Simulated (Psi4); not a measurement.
# CCSD/def2-SVP (density fitting with def2-universal-jkfit, sweep point 3) run of LiF (SMILES [Li][F])

What is the vertical ionisation energy of LiF at CCSD/def2-SVP (density fitting with def2-universal-jkfit, sweep point 3)? Input form: a Python script.

The calculation is run with Psi4 1.11.

2 further runs of the same task are left out: 2 set aside as unsound or not needed.

## (1) The system as given

LiF: 2 atoms, total charge 0, spin state singlet. As SMILES, `[Li][F]`. The shape is that of a PBE0-D4/def2-TZVP optimisation.

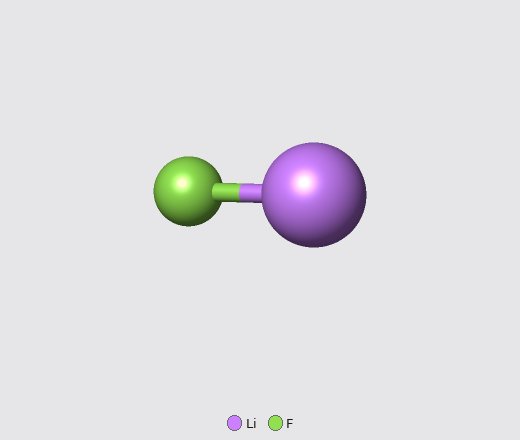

The structure, seen from a chosen angle (lithium purple, fluorine green).

## (2) A single-point energy at CCSD/def2-SVP (density fitting with def2-universal-jkfit, sweep point 3)

Input file calc.py:

```python
import psi4

psi4.set_memory('1600 MB')
psi4.set_num_threads(1)
psi4.set_output_file('fli.out', False)

molecule = psi4.geometry("""
Li    -1.25559073     0.41265949    -0.65186103
F      1.25559073    -0.41265949     0.65186103
units bohr
symmetry c1
""")

psi4.set_options({
    'puream': True,
    'scf_type': 'df',
    'num_frozen_docc': 1,
    'df_basis_scf': 'def2-universal-jkfit',
})

e_tot, wfn = psi4.energy('ccsd/def2-SVP', molecule=molecule, return_wfn=True)
print(f'total energy {e_tot:.8f} hartree = {e_tot * 27.211386:.5f} eV')
```

On the command line:

```console
$ python calc.py
```

fli.out:

```text
[...]
  Running in c1 symmetry.
[...]
  Nuclear repulsion =    9.160769995074576
[...]
  Multiplicity = 1
[...]
  Nalpha       = 6
  Nbeta        = 6
[...]
    Number of basis functions: 23
[...]
   @DF-RHF iter   1:  -106.76645298579601   -6.41296e-01   2.05726e-02 DIIS/ADIIS
[...]
   @DF-RHF iter  10:  -106.84890499748175   -2.98428e-13   2.59812e-09 DIIS
[...]
    Orbital Energies [Eh]
    ---------------------
    Doubly Occupied:
       1A    -26.084220     2A     -2.429426     3A     -1.329581
       4A     -0.480486     5A     -0.456488     6A     -0.456488
[...]
  @DF-RHF Final Energy:  -106.84890499748175
   => Energetics <=
    Nuclear Repulsion Energy =              9.1607699950745758
    One-Electron Energy =                -169.5459703157771685
    Two-Electron Energy =                  53.5362953232208199
    Total Energy =                       -106.8489049974817533
[...]
 Multipole Moments:
 ------------------------------------------------------------------------------------
     Multipole            Electronic (a.u.)      Nuclear  (a.u.)        Total (a.u.)
 ------------------------------------------------------------------------------------
 L = 1.  Multiply by 2.5417464519 to convert [e a0] to [Debye]
 Dipole X            :         -0.0000000            0.0000000           -0.0000000
 Dipole Y            :          0.0000000            0.0000000            0.0000000
 Dipole Z            :         -3.1473320            0.6966421           -2.4506899
 Magnitude           :                                                    2.4506899
[...]
      * MP2 total energy                      = -107.053237916714082
[...]
      * CCSD total energy                     = -107.054800911414219
```

The script printed:

```text
total energy -107.05480091 hartree = -2913.10951 eV
```

Wall time 3.3 s (1 thread of Intel Xeon at 2.70GHz, shared host); peak memory 0.19 GiB.

## (3) The doublet cation at the same level

Input file job.py:

```python
import psi4

psi4.set_memory(1600000000)
psi4.set_num_threads(1)
psi4.core.set_output_file('run.log', False)

m = psi4.geometry("""
1 2
Li    -1.25559073     0.41265949    -0.65186103
F      1.25559073    -0.41265949     0.65186103
units bohr
symmetry c1
""")

options = {'basis': 'def2-SVP', 'reference': 'uhf', 'puream': True, 'scf_type': 'df', 'num_frozen_docc': 1, 'df_basis_scf': 'def2-universal-jkfit', 'maxiter': 100}
psi4.set_options(options)

E = psi4.energy('ccsd', molecule=m)
print(f'ccsd energy: {E:.10f} Eh')
for k, v in sorted(psi4.core.scalar_variables().items()):
    print(f'{k:45s} {v:18.10f}')
```

On the command line:

```console
$ python job.py
```

run.log:

```text
[...]
  Running in c1 symmetry.
[...]
  Nuclear repulsion =    9.160769995074576
[...]
  Multiplicity = 2
[...]
  Nalpha       = 6
  Nbeta        = 5
[...]
    Number of basis functions: 23
[...]
   @DF-UHF iter   1:  -106.49589083754469   -3.70734e-01   7.53159e-03 ADIIS/DIIS
[...]
   @DF-UHF iter  13:  -106.50620142323473   -4.12115e-13   2.05547e-09 DIIS
[...]
   @S^2 Observed:                7.526899133E-01
[...]
    Orbital Energies [Eh]
    ---------------------
    Alpha Occupied:
       1A    -26.723373     2A     -2.768866     3A     -1.971489
       4A     -1.164343     5A     -1.071044     6A     -1.053735
    Alpha Virtual:
       7A     -0.172657     8A     -0.094409     9A     -0.088133
      10A     -0.062417    11A     -0.005239    12A      0.431623
      13A      0.435465    14A      0.541546    15A      1.078207
      16A      1.144554    17A      1.158219    18A      1.409706
      19A      2.995815    20A      3.007432    21A      3.012120
      22A      3.084572    23A      3.140720
[...]
  @DF-UHF Final Energy:  -106.50620142323473
   => Energetics <=
    Nuclear Repulsion Energy =              9.1607699950745758
    One-Electron Energy =                -163.3380007585853093
    Two-Electron Energy =                  47.6710293402759930
    Total Energy =                       -106.5062014232347281
  UHF NO Occupations:
  HONO-2 :    4  A 1.9998135
  HONO-1 :    5  A 1.9989911
[...]
 Multipole Moments:
 ------------------------------------------------------------------------------------
     Multipole            Electronic (a.u.)      Nuclear  (a.u.)        Total (a.u.)
 ------------------------------------------------------------------------------------
 L = 1.  Multiply by 2.5417464519 to convert [e a0] to [Debye]
 Dipole X            :         -0.0000000            0.0000000           -0.0000000
 Dipole Y            :          0.0000000            0.0000000            0.0000000
 Dipole Z            :         -2.6884534            0.6966421           -1.9918112
 Magnitude           :                                                    1.9918112
[...]
      * MP2 total energy                      = -106.648269100413827
[...]
      * CCSD total energy                     = -106.659873555211689
```

Standard output:

```text
ccsd energy: -106.6598735552 Eh
CC D1 DIAGNOSTIC                                    0.0000000000
CC D2 DIAGNOSTIC                                    0.0000000000
CC NEW D1 DIAGNOSTIC                                0.0000000000
CC T1 DIAGNOSTIC                                    0.0075740868
CCSD CORRELATION ENERGY                            -0.1535978983
CCSD DOUBLES ENERGY                                -0.1535978983
CCSD ITERATIONS                                    13.0000000000
CCSD OPPOSITE-SPIN CORRELATION ENERGY              -0.1188787439
CCSD SAME-SPIN CORRELATION ENERGY                  -0.0347191544
CCSD SINGLES ENERGY                                 0.0000000000
CCSD TOTAL ENERGY                                -106.6598735552
CURRENT CORRELATION ENERGY                         -0.1535978983
CURRENT ENERGY                                   -106.6598735552
CURRENT REFERENCE ENERGY                         -106.5062014232
DD SOLVATION ENERGY                                 0.0000000000
HF KINETIC ENERGY                                 106.6524121553
HF POTENTIAL ENERGY                              -213.1586135786
HF TOTAL ENERGY                                  -106.5062014232
HF VIRIAL RATIO                                     1.9986290912
MP2 CORRELATION ENERGY                             -0.1419934435
MP2 DOUBLES ENERGY                                 -0.1419934435
MP2 OPPOSITE-SPIN CORRELATION ENERGY               -0.1060763217
MP2 SAME-SPIN CORRELATION ENERGY                   -0.0359171218
MP2 SINGLES ENERGY                                 -0.0000000000
MP2 TOTAL ENERGY                                 -106.6482691004
NUCLEAR REPULSION ENERGY                            9.1607699951
ONE-ELECTRON ENERGY                              -163.3380007586
PCM POLARIZATION ENERGY                             0.0000000000
PE ENERGY                                           0.0000000000
SCF ITERATION ENERGY                             -106.5062014232
SCF ITERATIONS                                     13.0000000000
SCF TOTAL ENERGY                                 -106.5062014232
TWO-ELECTRON ENERGY                                47.6710293403
```

It took 3.9 s on 1 thread of Intel Xeon at 2.70GHz, shared host; peak memory 0.19 GiB.

## (4) Summary of results

At CCSD/def2-SVP (density fitting with def2-universal-jkfit, sweep point 3), 1 core orbital frozen:

```
                                                                  quantity          value
                                                 singlet LiF: total energy  -107.05480 Eh
                          singlet LiF: HOMO energy (Hartree–Fock orbitals)      -12.42 eV
                          singlet LiF: LUMO energy (Hartree–Fock orbitals)        0.18 eV
                        singlet LiF: HOMO–LUMO gap (Hartree–Fock orbitals)       12.60 eV
                   singlet LiF: correlation energy (1 core orbital frozen)     -205.8 mEh
                                                singlet LiF: T1 diagnostic          0.017
                                              doublet cation: total energy  -106.65987 Eh
doublet cation: HOMO energy (Hartree–Fock orbitals) (highest over α and β)      -27.25 eV
 doublet cation: LUMO energy (Hartree–Fock orbitals) (lowest over α and β)       -7.21 eV
                doublet cation: correlation energy (1 core orbital frozen)     -153.6 mEh
                         doublet cation: ⟨S²⟩ of the reference determinant          0.753
                                             doublet cation: T1 diagnostic          0.008
                        vertical ionisation energy (to the doublet cation)      10.747 eV
```

**Reading.** Removing an electron at fixed nuclei costs 10.75 eV (248 kcal/mol).
